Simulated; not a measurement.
Molecular dynamics, with input and output: SnH$_{4}$BrClO$_{2}$ (part 1 of 5)

- system: SnH$_{4}$BrClO$_{2}$
- method: RKS B3LYP-D4/def2-SVP

It belongs to a series of runs on one base structure; here: dynamics from the highest image of the converged band. Figures and captions count atoms from 1; the log counts them from 0 in places.

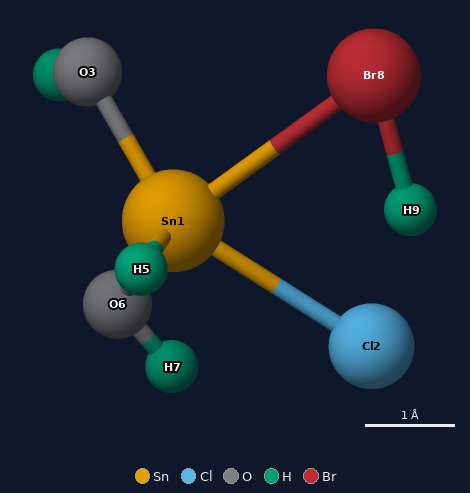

**Figure 1.** The starting structure (ball-and-stick view, seen at a tilt; atoms are numbered from 1 in the order of the input). Sticks mark near contacts. Bond lengths as drawn: Br–H 1.62 Å, Br–Sn 2.87 Å, Cl–Sn 2.67 Å, H–O 0.97 Å, H–Sn 1.70 Å and O–Sn 1.98 Å.

## The input
```yaml
crystal:
  periodic: [false, false, false]
  atoms:
    - { symbol: Sn, position_ang: [0.145394, 0.215779, -0.108922] }
    - { symbol: Cl, position_ang: [-0.803304, 0.323183, 2.38315] }
    - { symbol: O, position_ang: [1.714566, -0.061974, -1.287765] }
    - { symbol: H, position_ang: [1.89155, -1.014331, -1.346776] }
    - { symbol: H, position_ang: [-0.862559, 1.437832, -0.732169] }
    - { symbol: O, position_ang: [-0.390125, -1.695205, -0.08197] }
    - { symbol: H, position_ang: [-0.902114, -1.900881, 0.714411] }
    - { symbol: Br, position_ang: [1.869992, 1.821773, 1.52081] }
    - { symbol: H, position_ang: [0.595599, 1.246123, 2.340929] }
basis:
  gaussian: { orbitals: def2-SVP }
hamiltonian:
  xc: b3lyp
  dispersion: d4
md:
  timestep: 0.5
  n_steps: 200
  ensemble: nve
  temperature: 300.0
  initial_velocities: maxwell_boltzmann
  seed: 3855
```

Hardware: 4 threads of Arm Neoverse V1, 24 GiB of memory available, shared host.

Launch command:
```bash
dft run input.yaml --threads 4 --pin off --max-ram 5120MiB --backend cpu --events-out ev --progress --plain --runs-dir out
```

## Output
```
Engine: dft, aarch64-unknown-linux-gnu
Functional definition: B3LYP
  parameter a0 = 0.2
  parameter ax = 0.72
  parameter ac = 0.81
  exchange = (1 - a0 - ax)*slater_x + ax*b88_x + a0*exact_x
  correlation = (1 - ac)*vwn_rpa_c + ac*lyp_c
1367 factors; integrals over basis functions are off by at most 2.6e-4 eV
mean field evaluation 1: about -92537.5870 eV, gradient 7.5e1 eV
mean field evaluation 2: about -92459.4623 eV, gradient 1.9e2 eV
mean field evaluation 4: about -92547.2368 eV, gradient 2.1e1 eV
mean field evaluation 8: about -92548.0566 eV, gradient 4.7e-1 eV
mean field evaluation 16: about -92548.0572 eV, gradient 2.5e-5 eV
mean field -92548.05719287 eV, -3401.0783705118 hartree, gradient 2.5e-5 eV, S^2 0.000000; 0 other end points of the search recorded, 0 dependent functions left out
the calculation of the forces begins
reference -92548.05746301 eV, -3401.0783804391 hartree; 47, 47 occupied and 77, 77 virtual orbitals, 1367 factors
md step     0: t =     0.00 fs  T =   300.0 K  F+E_penalty+E_count = -92548.48337793 eV  E_kin = 0.271446 eV  conserved = -92548.21193194 eV  (29 SCF iters)
these checks for a lower state are left out or cut short: starts, cluster_reference, orbital_swaps, neighbouring_geometries, increment
1367 factors; integrals over basis functions are off by at most 2.6e-4 eV
mean field -92548.05388934 eV, -3401.0782491092 hartree, gradient 9.7e-6 eV, S^2 0.000000; 0 other end points of the search recorded, 0 dependent functions left out
the calculation of the forces begins
reference -92548.05415929 eV, -3401.0782590298 hartree; 47, 47 occupied and 77, 77 virtual orbitals, 1367 factors
md step     1: t =     0.50 fs  T =   296.4 K  F+E_penalty+E_count = -92548.48005661 eV  E_kin = 0.268179 eV  conserved = -92548.21187778 eV  (33 SCF iters, 3 dispersion substeps)
[... from here on the SCF iterations and repeated set-up lines of each step are left out, up to the last step ...]
md step     2: t =     1.00 fs  T =   287.0 K  F+E_penalty+E_count = -92548.47134494 eV  E_kin = 0.259686 eV  conserved = -92548.21165944 eV  (34 SCF iters, 3 dispersion substeps)
md step     3: t =     1.50 fs  T =   275.6 K  F+E_penalty+E_count = -92548.46071956 eV  E_kin = 0.249335 eV  conserved = -92548.21138449 eV  (34 SCF iters, 3 dispersion substeps)
md step     4: t =     2.00 fs  T =   266.6 K  F+E_penalty+E_count = -92548.45245748 eV  E_kin = 0.241244 eV  conserved = -92548.21121320 eV  (34 SCF iters, 3 dispersion substeps)
md step     5: t =     2.50 fs  T =   263.0 K  F+E_penalty+E_count = -92548.44920785 eV  E_kin = 0.237959 eV  conserved = -92548.21124853 eV  (34 SCF iters, 3 dispersion substeps)
md step     6: t =     3.00 fs  T =   264.1 K  F+E_penalty+E_count = -92548.45045089 eV  E_kin = 0.238994 eV  conserved = -92548.21145657 eV  (34 SCF iters, 3 dispersion substeps)
md step     7: t =     3.50 fs  T =   266.7 K  F+E_penalty+E_count = -92548.45299820 eV  E_kin = 0.241301 eV  conserved = -92548.21169726 eV  (33 SCF iters, 3 dispersion substeps)
md step     8: t =     4.00 fs  T =   266.6 K  F+E_penalty+E_count = -92548.45309063 eV  E_kin = 0.241259 eV  conserved = -92548.21183207 eV  (34 SCF iters, 3 dispersion substeps)
md step     9: t =     4.50 fs  T =   261.6 K  F+E_penalty+E_count = -92548.44852871 eV  E_kin = 0.236724 eV  conserved = -92548.21180484 eV  (33 SCF iters, 3 dispersion substeps)
md step    10: t =     5.00 fs  T =   251.9 K  F+E_penalty+E_count = -92548.43960290 eV  E_kin = 0.227956 eV  conserved = -92548.21164737 eV  (34 SCF iters, 3 dispersion substeps)
md step    11: t =     5.50 fs  T =   240.1 K  F+E_penalty+E_count = -92548.42866741 eV  E_kin = 0.217227 eV  conserved = -92548.21144001 eV  (34 SCF iters, 3 dispersion substeps)
md step    12: t =     6.00 fs  T =   229.5 K  F+E_penalty+E_count = -92548.41891584 eV  E_kin = 0.207647 eV  conserved = -92548.21126865 eV  (34 SCF iters, 3 dispersion substeps)
md step    13: t =     6.50 fs  T =   223.0 K  F+E_penalty+E_count = -92548.41301249 eV  E_kin = 0.201812 eV  conserved = -92548.21120003 eV  (34 SCF iters, 3 dispersion substeps)
md step    14: t =     7.00 fs  T =   221.9 K  F+E_penalty+E_count = -92548.41202895 eV  E_kin = 0.200765 eV  conserved = -92548.21126346 eV  (34 SCF iters, 3 dispersion substeps)
md step    15: t =     7.50 fs  T =   224.9 K  F+E_penalty+E_count = -92548.41497853 eV  E_kin = 0.203537 eV  conserved = -92548.21144175 eV  (34 SCF iters, 3 dispersion substeps)
md step    16: t =     8.00 fs  T =   229.3 K  F+E_penalty+E_count = -92548.41910635 eV  E_kin = 0.207437 eV  conserved = -92548.21166948 eV  (33 SCF iters, 3 dispersion substeps)
md step    17: t =     8.50 fs  T =   231.1 K  F+E_penalty+E_count = -92548.42093667 eV  E_kin = 0.209088 eV  conserved = -92548.21184839 eV  (29 SCF iters, 3 dispersion substeps)
md step    18: t =     9.00 fs  T =   227.6 K  F+E_penalty+E_count = -92548.41781556 eV  E_kin = 0.205932 eV  conserved = -92548.21188321 eV  (34 SCF iters, 3 dispersion substeps)
md step    19: t =     9.50 fs  T =   218.4 K  F+E_penalty+E_count = -92548.40936267 eV  E_kin = 0.197628 eV  conserved = -92548.21173485 eV  (34 SCF iters, 3 dispersion substeps)
md step    20: t =    10.00 fs  T =   206.2 K  F+E_penalty+E_count = -92548.39800634 eV  E_kin = 0.186540 eV  conserved = -92548.21146586 eV  (33 SCF iters, 3 dispersion substeps)
md step    21: t =    10.50 fs  T =   195.3 K  F+E_penalty+E_count = -92548.38796362 eV  E_kin = 0.176736 eV  conserved = -92548.21122756 eV  (33 SCF iters, 3 dispersion substeps)
md step    22: t =    11.00 fs  T =   189.8 K  F+E_penalty+E_count = -92548.38292331 eV  E_kin = 0.171756 eV  conserved = -92548.21116740 eV  (34 SCF iters, 3 dispersion substeps)
md step    23: t =    11.50 fs  T =   190.7 K  F+E_penalty+E_count = -92548.38384135 eV  E_kin = 0.172526 eV  conserved = -92548.21131566 eV  (33 SCF iters, 3 dispersion substeps)
md step    24: t =    12.00 fs  T =   195.5 K  F+E_penalty+E_count = -92548.38847690 eV  E_kin = 0.176912 eV  conserved = -92548.21156460 eV  (34 SCF iters, 3 dispersion substeps)
md step    25: t =    12.50 fs  T =   200.3 K  F+E_penalty+E_count = -92548.39298939 eV  E_kin = 0.181231 eV  conserved = -92548.21175841 eV  (34 SCF iters, 3 dispersion substeps)
md step    26: t =    13.00 fs  T =   201.7 K  F+E_penalty+E_count = -92548.39431243 eV  E_kin = 0.182515 eV  conserved = -92548.21179780 eV  (34 SCF iters, 3 dispersion substeps)
md step    27: t =    13.50 fs  T =   199.0 K  F+E_penalty+E_count = -92548.39171328 eV  E_kin = 0.180031 eV  conserved = -92548.21168268 eV  (33 SCF iters, 3 dispersion substeps)
md step    28: t =    14.00 fs  T =   193.8 K  F+E_penalty+E_count = -92548.38686958 eV  E_kin = 0.175387 eV  conserved = -92548.21148300 eV  (34 SCF iters, 3 dispersion substeps)
md step    29: t =    14.50 fs  T =   189.6 K  F+E_penalty+E_count = -92548.38282519 eV  E_kin = 0.171534 eV  conserved = -92548.21129130 eV  (35 SCF iters, 3 dispersion substeps)
md step    30: t =    15.00 fs  T =   189.4 K  F+E_penalty+E_count = -92548.38254110 eV  E_kin = 0.171354 eV  conserved = -92548.21118726 eV  (25 SCF iters, 3 dispersion substeps)
md step    31: t =    15.50 fs  T =   195.0 K  F+E_penalty+E_count = -92548.38763124 eV  E_kin = 0.176417 eV  conserved = -92548.21121456 eV  (27 SCF iters, 3 dispersion substeps)
md step    32: t =    16.00 fs  T =   205.9 K  F+E_penalty+E_count = -92548.39765749 eV  E_kin = 0.186287 eV  conserved = -92548.21137067 eV  (34 SCF iters, 3 dispersion substeps)
md step    33: t =    16.50 fs  T =   219.5 K  F+E_penalty+E_count = -92548.41017420 eV  E_kin = 0.198569 eV  conserved = -92548.21160494 eV  (34 SCF iters, 3 dispersion substeps)
md step    34: t =    17.00 fs  T =   231.8 K  F+E_penalty+E_count = -92548.42154931 eV  E_kin = 0.209721 eV  conserved = -92548.21182810 eV  (34 SCF iters, 3 dispersion substeps)
md step    35: t =    17.50 fs  T =   239.2 K  F+E_penalty+E_count = -92548.42837890 eV  E_kin = 0.216439 eV  conserved = -92548.21193998 eV  (29 SCF iters, 3 dispersion substeps)
md step    36: t =    18.00 fs  T =   240.0 K  F+E_penalty+E_count = -92548.42903781 eV  E_kin = 0.217163 eV  conserved = -92548.21187476 eV  (33 SCF iters, 3 dispersion substeps)
md step    37: t =    18.50 fs  T =   235.4 K  F+E_penalty+E_count = -92548.42464927 eV  E_kin = 0.212998 eV  conserved = -92548.21165086 eV  (34 SCF iters, 3 dispersion substeps)
md step    38: t =    19.00 fs  T =   229.2 K  F+E_penalty+E_count = -92548.41873326 eV  E_kin = 0.207346 eV  conserved = -92548.21138708 eV  (34 SCF iters, 3 dispersion substeps)
md step    39: t =    19.50 fs  T =   225.6 K  F+E_penalty+E_count = -92548.41535888 eV  E_kin = 0.204115 eV  conserved = -92548.21124381 eV  (34 SCF iters, 3 dispersion substeps)
md step    40: t =    20.00 fs  T =   227.0 K  F+E_penalty+E_count = -92548.41672772 eV  E_kin = 0.205419 eV  conserved = -92548.21130909 eV  (34 SCF iters, 3 dispersion substeps)
md step    41: t =    20.50 fs  T =   232.4 K  F+E_penalty+E_count = -92548.42185113 eV  E_kin = 0.210319 eV  conserved = -92548.21153176 eV  (34 SCF iters, 3 dispersion substeps)
md step    42: t =    21.00 fs  T =   238.2 K  F+E_penalty+E_count = -92548.42730715 eV  E_kin = 0.215542 eV  conserved = -92548.21176477 eV  (34 SCF iters, 3 dispersion substeps)
md step    43: t =    21.50 fs  T =   240.5 K  F+E_penalty+E_count = -92548.42944252 eV  E_kin = 0.217566 eV  conserved = -92548.21187675 eV  (34 SCF iters, 3 dispersion substeps)
md step    44: t =    22.00 fs  T =   237.2 K  F+E_penalty+E_count = -92548.42640711 eV  E_kin = 0.214584 eV  conserved = -92548.21182343 eV  (34 SCF iters, 3 dispersion substeps)
md step    45: t =    22.50 fs  T =   229.1 K  F+E_penalty+E_count = -92548.41889845 eV  E_kin = 0.207252 eV  conserved = -92548.21164687 eV  (34 SCF iters, 3 dispersion substeps)
md step    46: t =    23.00 fs  T =   219.0 K  F+E_penalty+E_count = -92548.40957108 eV  E_kin = 0.198139 eV  conserved = -92548.21143232 eV  (34 SCF iters, 3 dispersion substeps)
md step    47: t =    23.50 fs  T =   210.5 K  F+E_penalty+E_count = -92548.40172812 eV  E_kin = 0.190463 eV  conserved = -92548.21126555 eV  (26 SCF iters, 3 dispersion substeps)
md step    48: t =    24.00 fs  T =   206.4 K  F+E_penalty+E_count = -92548.39795885 eV  E_kin = 0.186751 eV  conserved = -92548.21120737 eV  (26 SCF iters, 3 dispersion substeps)
md step    49: t =    24.50 fs  T =   207.7 K  F+E_penalty+E_count = -92548.39916861 eV  E_kin = 0.187890 eV  conserved = -92548.21127816 eV  (26 SCF iters, 3 dispersion substeps)
md step    50: t =    25.00 fs  T =   213.1 K  F+E_penalty+E_count = -92548.40425268 eV  E_kin = 0.192800 eV  conserved = -92548.21145232 eV  (34 SCF iters, 3 dispersion substeps)
md step    51: t =    25.50 fs  T =   219.8 K  F+E_penalty+E_count = -92548.41050528 eV  E_kin = 0.198842 eV  conserved = -92548.21166329 eV  (34 SCF iters, 3 dispersion substeps)
md step    52: t =    26.00 fs  T =   224.2 K  F+E_penalty+E_count = -92548.41468747 eV  E_kin = 0.202868 eV  conserved = -92548.21181905 eV  (34 SCF iters, 3 dispersion substeps)
md step    53: t =    26.50 fs  T =   224.0 K  F+E_penalty+E_count = -92548.41447380 eV  E_kin = 0.202639 eV  conserved = -92548.21183514 eV  (30 SCF iters, 3 dispersion substeps)
md step    54: t =    27.00 fs  T =   218.9 K  F+E_penalty+E_count = -92548.40973828 eV  E_kin = 0.198056 eV  conserved = -92548.21168201 eV  (34 SCF iters, 3 dispersion substeps)
md step    55: t =    27.50 fs  T =   211.7 K  F+E_penalty+E_count = -92548.40295023 eV  E_kin = 0.191527 eV  conserved = -92548.21142339 eV  (34 SCF iters, 3 dispersion substeps)
md step    56: t =    28.00 fs  T =   206.6 K  F+E_penalty+E_count = -92548.39813631 eV  E_kin = 0.186932 eV  conserved = -92548.21120382 eV  (34 SCF iters, 3 dispersion substeps)
md step    57: t =    28.50 fs  T =   207.2 K  F+E_penalty+E_count = -92548.39867068 eV  E_kin = 0.187510 eV  conserved = -92548.21116108 eV  (27 SCF iters, 3 dispersion substeps)
md step    58: t =    29.00 fs  T =   214.3 K  F+E_penalty+E_count = -92548.40520993 eV  E_kin = 0.193886 eV  conserved = -92548.21132358 eV  (27 SCF iters, 3 dispersion substeps)
md step    59: t =    29.50 fs  T =   225.1 K  F+E_penalty+E_count = -92548.41527083 eV  E_kin = 0.203682 eV  conserved = -92548.21158890 eV  (34 SCF iters, 3 dispersion substeps)
md step    60: t =    30.00 fs  T =   235.4 K  F+E_penalty+E_count = -92548.42475925 eV  E_kin = 0.212955 eV  conserved = -92548.21180452 eV  (34 SCF iters, 3 dispersion substeps)
md step    61: t =    30.50 fs  T =   241.4 K  F+E_penalty+E_count = -92548.43027366 eV  E_kin = 0.218402 eV  conserved = -92548.21187175 eV  (34 SCF iters, 3 dispersion substeps)
md step    62: t =    31.00 fs  T =   241.9 K  F+E_penalty+E_count = -92548.43066562 eV  E_kin = 0.218882 eV  conserved = -92548.21178404 eV  (34 SCF iters, 3 dispersion substeps)
md step    63: t =    31.50 fs  T =   238.3 K  F+E_penalty+E_count = -92548.42720750 eV  E_kin = 0.215604 eV  conserved = -92548.21160369 eV  (34 SCF iters, 3 dispersion substeps)
md step    64: t =    32.00 fs  T =   233.5 K  F+E_penalty+E_count = -92548.42266614 eV  E_kin = 0.211249 eV  conserved = -92548.21141685 eV  (34 SCF iters, 3 dispersion substeps)
md step    65: t =    32.50 fs  T =   230.6 K  F+E_penalty+E_count = -92548.41995495 eV  E_kin = 0.208657 eV  conserved = -92548.21129831 eV  (34 SCF iters, 3 dispersion substeps)
md step    66: t =    33.00 fs  T =   231.7 K  F+E_penalty+E_count = -92548.42093440 eV  E_kin = 0.209642 eV  conserved = -92548.21129205 eV  (35 SCF iters, 3 dispersion substeps)
md step    67: t =    33.50 fs  T =   236.9 K  F+E_penalty+E_count = -92548.42570873 eV  E_kin = 0.214309 eV  conserved = -92548.21140001 eV  (35 SCF iters, 3 dispersion substeps)
md step    68: t =    34.00 fs  T =   244.3 K  F+E_penalty+E_count = -92548.43259505 eV  E_kin = 0.221014 eV  conserved = -92548.21158110 eV  (35 SCF iters, 3 dispersion substeps)
md step    69: t =    34.50 fs  T =   250.9 K  F+E_penalty+E_count = -92548.43878457 eV  E_kin = 0.227024 eV  conserved = -92548.21176072 eV  (35 SCF iters, 3 dispersion substeps)
md step    70: t =    35.00 fs  T =   253.9 K  F+E_penalty+E_count = -92548.44154324 eV  E_kin = 0.229693 eV  conserved = -92548.21185014 eV  (34 SCF iters, 3 dispersion substeps)
md step    71: t =    35.50 fs  T =   251.8 K  F+E_penalty+E_count = -92548.43959227 eV  E_kin = 0.227807 eV  conserved = -92548.21178566 eV  (31 SCF iters, 3 dispersion substeps)
md step    72: t =    36.00 fs  T =   245.9 K  F+E_penalty+E_count = -92548.43405392 eV  E_kin = 0.222479 eV  conserved = -92548.21157462 eV  (34 SCF iters, 3 dispersion substeps)
md step    73: t =    36.50 fs  T =   239.8 K  F+E_penalty+E_count = -92548.42826803 eV  E_kin = 0.216949 eV  conserved = -92548.21131897 eV  (34 SCF iters, 3 dispersion substeps)
md step    74: t =    37.00 fs  T =   237.6 K  F+E_penalty+E_count = -92548.42619076 eV  E_kin = 0.215019 eV  conserved = -92548.21117132 eV  (34 SCF iters, 3 dispersion substeps)
md step    75: t =    37.50 fs  T =   241.9 K  F+E_penalty+E_count = -92548.43008235 eV  E_kin = 0.218851 eV  conserved = -92548.21123109 eV  (34 SCF iters, 3 dispersion substeps)
md step    76: t =    38.00 fs  T =   251.5 K  F+E_penalty+E_count = -92548.43902286 eV  E_kin = 0.227558 eV  conserved = -92548.21146527 eV  (35 SCF iters, 3 dispersion substeps)
md step    77: t =    38.50 fs  T =   262.7 K  F+E_penalty+E_count = -92548.44940305 eV  E_kin = 0.237669 eV  conserved = -92548.21173388 eV  (34 SCF iters, 3 dispersion substeps)
md step    78: t =    39.00 fs  T =   270.9 K  F+E_penalty+E_count = -92548.45702218 eV  E_kin = 0.245128 eV  conserved = -92548.21189403 eV  (34 SCF iters, 3 dispersion substeps)
md step    79: t =    39.50 fs  T =   273.4 K  F+E_penalty+E_count = -92548.45927905 eV  E_kin = 0.247395 eV  conserved = -92548.21188387 eV  (34 SCF iters, 3 dispersion substeps)
md step    80: t =    40.00 fs  T =   270.2 K  F+E_penalty+E_count = -92548.45618396 eV  E_kin = 0.244451 eV  conserved = -92548.21173289 eV  (34 SCF iters, 3 dispersion substeps)
md step    81: t =    40.50 fs  T =   263.5 K  F+E_penalty+E_count = -92548.44996873 eV  E_kin = 0.238446 eV  conserved = -92548.21152296 eV  (34 SCF iters, 3 dispersion substeps)
md step    82: t =    41.00 fs  T =   257.0 K  F+E_penalty+E_count = -92548.44383931 eV  E_kin = 0.232495 eV  conserved = -92548.21134432 eV  (35 SCF iters, 3 dispersion substeps)
md step    83: t =    41.50 fs  T =   253.4 K  F+E_penalty+E_count = -92548.44055860 eV  E_kin = 0.229295 eV  conserved = -92548.21126374 eV  (35 SCF iters, 3 dispersion substeps)
md step    84: t =    42.00 fs  T =   254.3 K  F+E_penalty+E_count = -92548.44137183 eV  E_kin = 0.230062 eV  conserved = -92548.21130978 eV  (35 SCF iters, 3 dispersion substeps)
md step    85: t =    42.50 fs  T =   258.7 K  F+E_penalty+E_count = -92548.44555681 eV  E_kin = 0.234093 eV  conserved = -92548.21146375 eV  (34 SCF iters, 3 dispersion substeps)
md step    86: t =    43.00 fs  T =   264.2 K  F+E_penalty+E_count = -92548.45072264 eV  E_kin = 0.239058 eV  conserved = -92548.21166459 eV  (35 SCF iters, 3 dispersion substeps)
md step    87: t =    43.50 fs  T =   267.4 K  F+E_penalty+E_count = -92548.45379451 eV  E_kin = 0.241974 eV  conserved = -92548.21182099 eV  (34 SCF iters, 3 dispersion substeps)
md step    88: t =    44.00 fs  T =   265.9 K  F+E_penalty+E_count = -92548.45244134 eV  E_kin = 0.240596 eV  conserved = -92548.21184505 eV  (34 SCF iters, 3 dispersion substeps)
md step    89: t =    44.50 fs  T =   259.4 K  F+E_penalty+E_count = -92548.44643166 eV  E_kin = 0.234736 eV  conserved = -92548.21169548 eV  (34 SCF iters, 3 dispersion substeps)
md step    90: t =    45.00 fs  T =   250.6 K  F+E_penalty+E_count = -92548.43820475 eV  E_kin = 0.226781 eV  conserved = -92548.21142325 eV  (31 SCF iters, 3 dispersion substeps)
md step    91: t =    45.50 fs  T =   244.1 K  F+E_penalty+E_count = -92548.43201957 eV  E_kin = 0.220850 eV  conserved = -92548.21116964 eV  (26 SCF iters, 3 dispersion substeps)
md step    92: t =    46.00 fs  T =   243.9 K  F+E_penalty+E_count = -92548.43178379 eV  E_kin = 0.220698 eV  conserved = -92548.21108581 eV  (26 SCF iters, 3 dispersion substeps)
md step    93: t =    46.50 fs  T =   251.5 K  F+E_penalty+E_count = -92548.43878480 eV  E_kin = 0.227563 eV  conserved = -92548.21122200 eV  (26 SCF iters, 3 dispersion substeps)
md step    94: t =    47.00 fs  T =   264.6 K  F+E_penalty+E_count = -92548.45094573 eV  E_kin = 0.239459 eV  conserved = -92548.21148695 eV  (26 SCF iters, 3 dispersion substeps)
md step    95: t =    47.50 fs  T =   279.0 K  F+E_penalty+E_count = -92548.46417713 eV  E_kin = 0.252453 eV  conserved = -92548.21172393 eV  (34 SCF iters, 3 dispersion substeps)
md step    96: t =    48.00 fs  T =   290.6 K  F+E_penalty+E_count = -92548.47475273 eV  E_kin = 0.262933 eV  conserved = -92548.21181941 eV  (34 SCF iters, 3 dispersion substeps)
md step    97: t =    48.50 fs  T =   297.7 K  F+E_penalty+E_count = -92548.48108362 eV  E_kin = 0.269327 eV  conserved = -92548.21175707 eV  (34 SCF iters, 3 dispersion substeps)
md step    98: t =    49.00 fs  T =   301.1 K  F+E_penalty+E_count = -92548.48404180 eV  E_kin = 0.272443 eV  conserved = -92548.21159831 eV  (34 SCF iters, 3 dispersion substeps)
md step    99: t =    49.50 fs  T =   303.5 K  F+E_penalty+E_count = -92548.48605931 eV  E_kin = 0.274626 eV  conserved = -92548.21143373 eV  (34 SCF iters, 3 dispersion substeps)
md step   100: t =    50.00 fs  T =   307.7 K  F+E_penalty+E_count = -92548.48972233 eV  E_kin = 0.278381 eV  conserved = -92548.21134163 eV  (34 SCF iters, 3 dispersion substeps)
md step   101: t =    50.50 fs  T =   315.2 K  F+E_penalty+E_count = -92548.49652354 eV  E_kin = 0.285160 eV  conserved = -92548.21136339 eV  (34 SCF iters, 3 dispersion substeps)
md step   102: t =    51.00 fs  T =   325.7 K  F+E_penalty+E_count = -92548.50618884 eV  E_kin = 0.294695 eV  conserved = -92548.21149365 eV  (34 SCF iters, 3 dispersion substeps)
```

The B3LYP-D4/def2-SVP dynamics run behind this (9 atoms in its input) took 8.8 min of wall time on 4 threads of Arm Neoverse V1. The machine was shared, so the time is rough. The program was a development build.
